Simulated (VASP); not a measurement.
# HfO2 in VASP: how settings move the PBE single point

Aim: see what changed inputs do to the PBE single point of HfO2 in the fluorite structure, under -3.0 % biaxial strain in the (111) plane, free along [111].

Code: VASP 6.6.1. PAW datasets, plane waves. No spin polarisation (in the reference) and no zero-point or thermal motion.

**1. The structure to begin with**

The cell comes from an earlier relaxation with r2SCAN in another program, then strained, with the atoms relaxed again. Some of the altered inputs switch spin polarisation on.

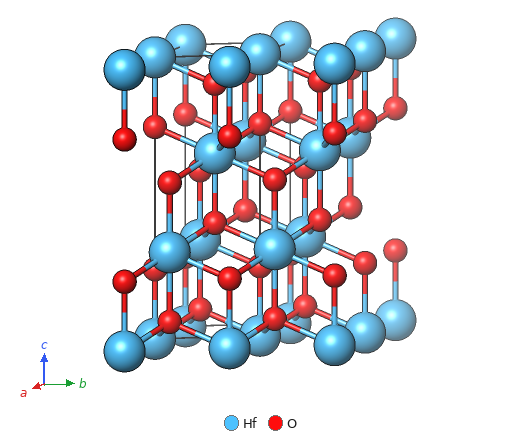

The cell seen slightly off an axis (hafnium blue, oxygen red). 2×2×1 conventional cells are drawn.

Structure file:

```xyz
3
Lattice="0.1163 2.5696 2.5696 2.5696 0.1163 2.5696 2.5696 2.5696 0.1163" Properties=species:S:1:pos:R:3 pbc="T T T"
Hf    0.0000    0.0000    0.0000
O     1.2992    1.2992    1.2992
O     3.9563    3.9563    3.9563
```

**2. Reference**

File INCAR:

```
ENCUT = 520.000000
SIGMA = 0.020000
EDIFF = 1.00e-07
GGA = PE
PREC = Accurate
IBRION = -1
ISIF = 2
ISMEAR = -1
NBANDS = 18
NELM = 120
NSW = 0
LASPH = .TRUE.
LCHARG = .TRUE.
LELF = .TRUE.
LWAVE = .FALSE.
LREAL = .FALSE.
```

File KPOINTS:

```
KPOINTS created by Atomic Simulation Environment
0
Gamma
8 8 8
0 0 0
```

File POSCAR:

```
Hf O
 1.0000000000000000
     0.1162999300000000    2.5696067797000000    2.5696067797000000
     2.5696067797000000    0.1162999300000000    2.5696067797000000
     2.5696067797000000    2.5696067797000000    0.1162999300000000
 Hf  O
   1   2
Cartesian
 -0.0000000000000000 -0.0000000000000000  0.0000000000000000
  1.2992172919929719  1.2992172919929721  1.2992172919929721
  3.9562961974070281  3.9562961974070285  3.9562961974070290
```

A file KPOINTS_OPT adds named points for the levels; it doesn't enter the self-consistent loop.

Potentials: the recommended PBE PAW datasets, 22 valence electrons.

Started as:

```console
$ mpirun -np 1 vasp_std
```

The closing lines of the self-consistent loop in OSZICAR:

```text
DAV:  13    -0.301759732991E+02   -0.86144E-06   -0.15122E-06  2764   0.939E-03    0.237E-03
DAV:  14    -0.301759735568E+02   -0.25769E-06   -0.12975E-07  2568   0.255E-03    0.634E-03
DAV:  15    -0.301759734919E+02    0.64827E-07   -0.72551E-09  1656   0.617E-04
   1 F= -.30175973E+02 E0= -.30175973E+02  d E =-.835876E-13
```

Wall time 31 s (1 MPI rank of Intel Xeon Platinum 8488C, shared host); peak memory 0.2 GiB.

Values of the reference: energy (σ→0) -30.1760 eV, pressure 8.95 GPa, gap on the mesh 3.90 eV.

**3. Altered input 1**

File INCAR:

```
ENCUT = 520.000000
EDIFF = 1.00e-07
GGA = PE
PREC = Accurate
IBRION = -1
ISIF = 2
NBANDS = 18
NSW = 0
LASPH = .TRUE.
LCHARG = .FALSE.
LWAVE = .FALSE.
LREAL = .FALSE.
ISMEAR = 2
SIGMA = 0.005
ISPIN = 2
MAGMOM = -1 -1 1
NELM = 83
```

KPOINTS is that of step 2.

POSCAR is that of step 2.

Started as:

```console
$ mpirun -np 1 vasp_std
```

Printed to the terminal (iteration lines stand in OSZICAR):

```text
POSCAR found type information on POSCAR HfO
 POSCAR found :  2 types and       3 ions
 LDA part: xc-table for (Slater+PW92), standard interpolation
 POSCAR, INCAR and KPOINTS ok, starting setup
 FFT: planning ... GRIDC
 FFT: planning ... GRID_SOFT
 FFT: planning ... GRID
 WAVECAR not read
 entering main loop
```

OSZICAR:

```text
N       E                     dE             d eps       ncg     rms          rms(c)
DAV:   1     0.921800826942E+02    0.92180E+02   -0.12331E+04  4680   0.118E+03
DAV:   2    -0.310986037048E+02   -0.12328E+03   -0.11976E+03  6024   0.289E+02
DAV:   3    -0.350366378734E+02   -0.39380E+01   -0.39228E+01  5412   0.460E+01
DAV:   4    -0.350587443256E+02   -0.22106E-01   -0.22101E-01  5686   0.382E+00
DAV:   5    -0.350588826810E+02   -0.13836E-03   -0.13835E-03  5288   0.281E-01    0.524E+01
DAV:   6    -0.302474376673E+02    0.48114E+01   -0.18357E+01  4776   0.339E+01    0.436E+01
DAV:   7    -0.302024211900E+02    0.45016E-01   -0.73962E-01  5304   0.700E+00    0.297E+01
DAV:   8    -0.301889524407E+02    0.13469E-01   -0.35277E-01  5046   0.514E+00    0.924E+00
DAV:   9    -0.301795204259E+02    0.94320E-02   -0.10271E-01  4996   0.243E+00    0.141E+00
DAV:  10    -0.301756549294E+02    0.38655E-02   -0.59054E-03  5292   0.609E-01    0.902E-01
DAV:  11    -0.301758712184E+02   -0.21629E-03   -0.72322E-04  5196   0.212E-01    0.435E-01
DAV:  12    -0.301759411626E+02   -0.69944E-04   -0.87535E-05  5342   0.793E-02    0.861E-02
DAV:  13    -0.301759656824E+02   -0.24520E-04   -0.15502E-05  5088   0.316E-02    0.460E-02
DAV:  14    -0.301759728503E+02   -0.71679E-05   -0.55891E-06  5050   0.167E-02    0.346E-02
DAV:  15    -0.301759733493E+02   -0.49902E-06   -0.12102E-06  5106   0.751E-03    0.606E-03
DAV:  16    -0.301759734095E+02   -0.60146E-07   -0.14450E-07  4912   0.275E-03
   1 F= -.30175973E+02 E0= -.30175973E+02  d E =-.139698E-52  mag=    -0.0000
```

Parts of OUTCAR:

```text
k-points           NKPTS =     65   k-points in BZ     NKDIM =     65   number of bands    NBANDS=     18

   NELECT =      22.0000    total number of electrons

   dimension x,y,z NGX =    28 NGY =   28 NGZ =   28
   dimension x,y,z NGXF=    56 NGYF=   56 NGZF=   56

  energy-cutoff  :      520.00
  volume of cell :       31.63
      direct lattice vectors                 reciprocal lattice vectors
     0.116299930  2.569606780  2.569606780    -0.208316609  0.199296487  0.199296487
     2.569606780  0.116299930  2.569606780     0.199296487 -0.208316609  0.199296487
     2.569606780  2.569606780  0.116299930     0.199296487  0.199296487 -0.208316609

 k-points in reciprocal lattice and weights: KPOINTS created by Atomic Simulation Env
   0.00000000  0.00000000  0.00000000       0.002
   0.12500000  0.00000000  0.00000000       0.012
   0.25000000  0.00000000  0.00000000       0.012
   0.37500000 -0.00000000 -0.00000000       0.012
   0.50000000  0.00000000  0.00000000       0.006
   0.12500000  0.12500000  0.00000000       0.012
   0.25000000  0.12500000  0.00000000       0.023
   0.37500000  0.12500000  0.00000000       0.023
[... 57 more k-points ...]

 E-fermi :   4.5668

 k-point     1 :       0.0000    0.0000    0.0000
  band No.  band energies     occupation
      1     -25.0448      1.00000
      2     -25.0058      1.00000
      3     -25.0058      1.00000
      4     -14.3914      1.00000
      5     -11.2050      1.00000
      6      -1.1555      1.00000
      7      -0.9059      1.00000
      8      -0.9059      1.00000
      9       3.8519      1.00000
     10       3.8519      1.00000
     11       4.0124      1.00000
     12       8.4908      0.00000
     13       8.4908      0.00000
     14      10.6016      0.00000
     15      14.9606      0.00000
     16      15.4260      0.00000
     17      15.4260      0.00000
     18      17.7651      0.00000

 k-point     2 :       0.1250    0.0000    0.0000
  band No.  band energies     occupation
      1     -25.0938      1.00000
      2     -25.0477      1.00000
      3     -25.0170      1.00000
      4     -14.1555      1.00000
      5     -11.3988      1.00000
      6      -0.9657      1.00000
      7      -0.7510      1.00000
      8      -0.4775      1.00000
      9       3.3777      1.00000
     10       3.5686      1.00000
     11       3.6737      1.00000
     12       8.7745      0.00000
     13       8.8481      0.00000
     14      11.2160      0.00000
     15      14.6693      0.00000
     16      14.7306      0.00000
     17      15.1957      0.00000
     18      18.2329      0.00000

[... the tables of k-points 3 to 65 left out ...]

  Total        1.7681258      1.7681258      1.7681258     -0.6577956     -0.6577956     -0.6577956
  in kB       89.5580972     89.5580972     89.5580972    -33.3182849    -33.3182849    -33.3182849
  external PRESSURE =      89.5580972 kB  Pullay stress =       0.0000000 kB

 POSITION                                       TOTAL-FORCE (eV/Angst)
 -----------------------------------------------------------------------------------
      0.00000      0.00000      0.00000        -0.000001     -0.000001     -0.000001
      1.29922      1.29922      1.29922        -0.009038     -0.009038     -0.009038
      3.95630      3.95630      3.95630         0.009039      0.009039      0.009039
 -----------------------------------------------------------------------------------
    total drift:                                0.000002      0.000002      0.000002

  FREE ENERGIE OF THE ION-ELECTRON SYSTEM (eV)
  ---------------------------------------------------
  free  energy   TOTEN  =       -30.1759734095 eV

  energy  without entropy=      -30.1759734095  energy(sigma->0) =      -30.17597341
```

Wall time 63 s (1 MPI rank of Intel Xeon Platinum 8488C, shared host); peak memory 0.21 GiB.

Changed: ISMEAR = 2, SIGMA = 0.005, ISPIN = 2, MAGMOM = -1 -1 1, NELM = 83. VASP runs to the end. Against the reference the energy moves by less than 0.1 meV/atom. The run starts with moments and ends with 0.00 μB a cell: no net moment is left.

**4. Altered input 2**

File INCAR:

```
ENCUT = 520.000000
EDIFF = 1.00e-07
GGA = PE
PREC = Accurate
IBRION = -1
ISIF = 2
NBANDS = 18
NELM = 120
NSW = 0
LASPH = .TRUE.
LCHARG = .FALSE.
LWAVE = .FALSE.
LREAL = .FALSE.
ISMEAR = 1
SIGMA = 0.005
```

KPOINTS is that of step 2.

POSCAR is that of step 2.

Started as:

```console
$ mpirun -np 1 vasp_std
```

Standard output, without the iteration lines:

```text
POSCAR found type information on POSCAR HfO
 POSCAR found :  2 types and       3 ions
 LDA part: xc-table for (Slater+PW92), standard interpolation
 POSCAR, INCAR and KPOINTS ok, starting setup
 FFT: planning ... GRIDC
 FFT: planning ... GRID_SOFT
 FFT: planning ... GRID
 WAVECAR not read
 entering main loop
```

OSZICAR:

```text
N       E                     dE             d eps       ncg     rms          rms(c)
DAV:   1     0.913807331970E+02    0.91381E+02   -0.12726E+04  2340   0.122E+03
DAV:   2    -0.320475598242E+02   -0.12343E+03   -0.11990E+03  2990   0.291E+02
DAV:   3    -0.358622917785E+02   -0.38147E+01   -0.38023E+01  2692   0.454E+01
DAV:   4    -0.358833673113E+02   -0.21076E-01   -0.21070E-01  2834   0.373E+00
DAV:   5    -0.358835017258E+02   -0.13441E-03   -0.13441E-03  2662   0.277E-01    0.515E+01
DAV:   6    -0.302872627466E+02    0.55962E+01   -0.19710E+01  2386   0.326E+01    0.438E+01
DAV:   7    -0.302066235510E+02    0.80639E-01   -0.65883E-01  2662   0.669E+00    0.297E+01
DAV:   8    -0.301938589405E+02    0.12765E-01   -0.23361E-01  2558   0.450E+00    0.919E+00
DAV:   9    -0.301758293680E+02    0.18030E-01   -0.58292E-02  2474   0.201E+00    0.264E+00
DAV:  10    -0.301759091070E+02   -0.79739E-04   -0.30140E-03  2732   0.426E-01    0.238E-01
DAV:  11    -0.301759624991E+02   -0.53392E-04   -0.15511E-04  2728   0.111E-01    0.189E-01
DAV:  12    -0.301759724373E+02   -0.99382E-05   -0.30595E-05  2582   0.375E-02    0.918E-03
DAV:  13    -0.301759732991E+02   -0.86172E-06   -0.15122E-06  2764   0.939E-03    0.237E-03
DAV:  14    -0.301759735568E+02   -0.25770E-06   -0.12975E-07  2568   0.255E-03    0.634E-03
DAV:  15    -0.301759734920E+02    0.64789E-07   -0.72549E-09  1656   0.617E-04
   1 F= -.30175973E+02 E0= -.30175973E+02  d E =0.117813E-53
```

From OUTCAR:

```text
k-points           NKPTS =     65   k-points in BZ     NKDIM =     65   number of bands    NBANDS=     18

   NELECT =      22.0000    total number of electrons

   dimension x,y,z NGX =    28 NGY =   28 NGZ =   28
   dimension x,y,z NGXF=    56 NGYF=   56 NGZF=   56

  energy-cutoff  :      520.00
  volume of cell :       31.63
      direct lattice vectors                 reciprocal lattice vectors
     0.116299930  2.569606780  2.569606780    -0.208316609  0.199296487  0.199296487
     2.569606780  0.116299930  2.569606780     0.199296487 -0.208316609  0.199296487
     2.569606780  2.569606780  0.116299930     0.199296487  0.199296487 -0.208316609

 k-points in reciprocal lattice and weights: KPOINTS created by Atomic Simulation Env
   0.00000000  0.00000000  0.00000000       0.002
   0.12500000  0.00000000  0.00000000       0.012
   0.25000000  0.00000000  0.00000000       0.012
   0.37500000 -0.00000000 -0.00000000       0.012
   0.50000000  0.00000000  0.00000000       0.006
   0.12500000  0.12500000  0.00000000       0.012
   0.25000000  0.12500000  0.00000000       0.023
   0.37500000  0.12500000  0.00000000       0.023
[... 57 more k-points ...]

 E-fermi :   4.5665

 k-point     1 :       0.0000    0.0000    0.0000
  band No.  band energies     occupation
      1     -25.0446      2.00000
      2     -25.0056      2.00000
      3     -25.0056      2.00000
      4     -14.3913      2.00000
      5     -11.2049      2.00000
      6      -1.1554      2.00000
      7      -0.9059      2.00000
      8      -0.9059      2.00000
      9       3.8520      2.00000
     10       3.8520      2.00000
     11       4.0124      2.00000
     12       8.4909      0.00000
     13       8.4909      0.00000
     14      10.6018      0.00000
     15      14.9607      0.00000
     16      15.4262      0.00000
     17      15.4262      0.00000
     18      17.7651      0.00000

 k-point     2 :       0.1250    0.0000    0.0000
  band No.  band energies     occupation
      1     -25.0936      2.00000
      2     -25.0475      2.00000
      3     -25.0168      2.00000
      4     -14.1554      2.00000
      5     -11.3988      2.00000
      6      -0.9656      2.00000
      7      -0.7510      2.00000
      8      -0.4774      2.00000
      9       3.3777      2.00000
     10       3.5687      2.00000
     11       3.6737      2.00000
     12       8.7746      0.00000
     13       8.8481      0.00000
     14      11.2162      0.00000
     15      14.6694      0.00000
     16      14.7308      0.00000
     17      15.1958      0.00000
     18      18.1963      0.00000

[... the tables of k-points 3 to 65 left out ...]

  Total        1.7669500      1.7669500      1.7669500     -0.6578422     -0.6578422     -0.6578422
  in kB       89.4985374     89.4985374     89.4985374    -33.3206455    -33.3206455    -33.3206455
  external PRESSURE =      89.4985374 kB  Pullay stress =       0.0000000 kB

 POSITION                                       TOTAL-FORCE (eV/Angst)
 -----------------------------------------------------------------------------------
      0.00000      0.00000      0.00000        -0.000000     -0.000000      0.000000
      1.29922      1.29922      1.29922        -0.009045     -0.009045     -0.009045
      3.95630      3.95630      3.95630         0.009045      0.009045      0.009045
 -----------------------------------------------------------------------------------
    total drift:                                0.000000      0.000000      0.000000

  FREE ENERGIE OF THE ION-ELECTRON SYSTEM (eV)
  ---------------------------------------------------
  free  energy   TOTEN  =       -30.1759734920 eV

  energy  without entropy=      -30.1759734920  energy(sigma->0) =      -30.17597349
```

Run time: 34 s. Hardware: 1 MPI rank of Intel Xeon Platinum 8488C, shared host; peak memory 0.18 GiB.

Changed: ISMEAR = 1, SIGMA = 0.005. The run ends normally. Against the reference the energy moves by less than 0.1 meV/atom.

**5. Altered input 3**

File INCAR:

```
ENCUT = 520.000000
SIGMA = 0.020000
EDIFF = 1.00e-07
GGA = PE
PREC = Accurate
IBRION = -1
ISIF = 2
ISMEAR = -1
NBANDS = 18
NSW = 0
LASPH = .TRUE.
LCHARG = .FALSE.
LWAVE = .FALSE.
LREAL = .FALSE.
NELECT = 21
NELM = 78
```

KPOINTS is that of step 2.

POSCAR is that of step 2.

Started as:

```console
$ mpirun -np 1 vasp_std
```

Standard output, without the iteration lines:

```text
POSCAR found type information on POSCAR HfO
 POSCAR found :  2 types and       3 ions
 LDA part: xc-table for (Slater+PW92), standard interpolation
 POSCAR, INCAR and KPOINTS ok, starting setup
 FFT: planning ... GRIDC
 FFT: planning ... GRID_SOFT
 FFT: planning ... GRID
 WAVECAR not read
 entering main loop
 the old and the new charge density differ
    0.489E+01
```

OSZICAR:

```text
N       E                     dE             d eps       ncg     rms          rms(c)
DAV:   1     0.787961219542E+02    0.78796E+02   -0.11626E+04  2340   0.112E+03
DAV:   2    -0.328240284704E+02   -0.11162E+03   -0.10931E+03  2990   0.279E+02
DAV:   3    -0.363722792071E+02   -0.35483E+01   -0.35102E+01  2692   0.428E+01
DAV:   4    -0.363923561511E+02   -0.20077E-01   -0.20069E-01  2834   0.359E+00
DAV:   5    -0.363924857372E+02   -0.12959E-03   -0.12958E-03  2662   0.269E-01    0.489E+01
DAV:   6    -0.338518796251E+02    0.25406E+01   -0.66756E+00  2410   0.207E+01    0.376E+01
DAV:   7    -0.337507866665E+02    0.10109E+00   -0.64239E-01  2682   0.610E+00    0.200E+01
DAV:   8    -0.337483051615E+02    0.24815E-02   -0.13872E-01  2612   0.300E+00    0.378E+00
DAV:   9    -0.337408946169E+02    0.74105E-02   -0.35816E-02  2586   0.131E+00    0.141E+00
DAV:  10    -0.337404167912E+02    0.47783E-03   -0.37446E-03  2500   0.459E-01    0.478E-02
DAV:  11    -0.337404125096E+02    0.42816E-05   -0.21580E-04  2846   0.117E-01    0.143E-01
DAV:  12    -0.337404146713E+02   -0.21617E-05   -0.17072E-05  2572   0.293E-02    0.639E-02
DAV:  13    -0.337404166047E+02   -0.19334E-05   -0.15488E-06  2606   0.103E-02    0.400E-03
DAV:  14    -0.337404166665E+02   -0.61736E-07   -0.19817E-07  2508   0.285E-03
   1 F= -.33740417E+02 E0= -.33737856E+02  d E =-.512033E-02
```

Parts of OUTCAR:

```text
k-points           NKPTS =     65   k-points in BZ     NKDIM =     65   number of bands    NBANDS=     18

   NELECT =      21.0000    total number of electrons

   dimension x,y,z NGX =    28 NGY =   28 NGZ =   28
   dimension x,y,z NGXF=    56 NGYF=   56 NGZF=   56

  energy-cutoff  :      520.00
  volume of cell :       31.63
      direct lattice vectors                 reciprocal lattice vectors
     0.116299930  2.569606780  2.569606780    -0.208316609  0.199296487  0.199296487
     2.569606780  0.116299930  2.569606780     0.199296487 -0.208316609  0.199296487
     2.569606780  2.569606780  0.116299930     0.199296487  0.199296487 -0.208316609

 k-points in reciprocal lattice and weights: KPOINTS created by Atomic Simulation Env
   0.00000000  0.00000000  0.00000000       0.002
   0.12500000  0.00000000  0.00000000       0.012
   0.25000000  0.00000000  0.00000000       0.012
   0.37500000 -0.00000000 -0.00000000       0.012
   0.50000000  0.00000000  0.00000000       0.006
   0.12500000  0.12500000  0.00000000       0.012
   0.25000000  0.12500000  0.00000000       0.023
   0.37500000  0.12500000  0.00000000       0.023
[... 57 more k-points ...]

 E-fermi :   2.9463

 k-point     1 :       0.0000    0.0000    0.0000
  band No.  band energies     occupation
      1     -24.7979      2.00000
      2     -24.7641      2.00000
      3     -24.7641      2.00000
      4     -14.9739      2.00000
      5     -12.0376      2.00000
      6      -1.5247      2.00000
      7      -1.2918      2.00000
      8      -1.2918      2.00000
      9       3.1038      0.00076
     10       3.1038      0.00076
     11       3.2269      0.00000
     12       8.8651      0.00000
     13       8.8651      0.00000
     14      10.9982      0.00000
     15      14.7783      0.00000
     16      15.2467      0.00000
     17      15.2467      0.00000
     18      18.3924      0.00000

 k-point     2 :       0.1250    0.0000    0.0000
  band No.  band energies     occupation
      1     -24.8559      2.00000
      2     -24.8015      2.00000
      3     -24.7754      2.00000
      4     -14.7442      2.00000
      5     -12.2128      2.00000
      6      -1.3432      2.00000
      7      -1.1441      2.00000
      8      -0.8920      2.00000
      9       2.6991      1.99999
     10       2.8822      1.92179
     11       2.9570      0.73859
     12       9.0789      0.00000
     13       9.1578      0.00000
     14      11.5556      0.00000
     15      14.5306      0.00000
     16      14.6858      0.00000
     17      15.0547      0.00000
     18      18.3962      0.00000

[... the tables of k-points 3 to 65 left out ...]

  Total       -6.4853961     -6.4853961     -6.4853961     -0.8049269     -0.8049269     -0.8049269
  in kB     -328.4945648   -328.4945648   -328.4945648    -40.7706953    -40.7706953    -40.7706953
  external PRESSURE =    -328.4945648 kB  Pullay stress =       0.0000000 kB

 POSITION                                       TOTAL-FORCE (eV/Angst)
 -----------------------------------------------------------------------------------
      0.00000      0.00000      0.00000         0.000000      0.000000     -0.000000
      1.29922      1.29922      1.29922        -0.095854     -0.095854     -0.095854
      3.95630      3.95630      3.95630         0.095854      0.095854      0.095854
 -----------------------------------------------------------------------------------
    total drift:                                0.000000      0.000000      0.000000

  FREE ENERGIE OF THE ION-ELECTRON SYSTEM (eV)
  ---------------------------------------------------
  free  energy   TOTEN  =       -33.7404166665 eV

  energy  without entropy=      -33.7352963316  energy(sigma->0) =      -33.73785650
```

It took 35 s on 1 MPI rank of Intel Xeon Platinum 8488C, shared host; peak memory 0.18 GiB.

Changed: NELECT = 21, NELM = 78. VASP runs to the end. Its total energy is on another scale than the reference's; the pressure goes from 8.9 to -32.8 GPa. The pressure of a charged cell depends on the background and is no physical response. The cell is charged, with a uniform background to balance it.

(Part 1 of 2 ends here.)
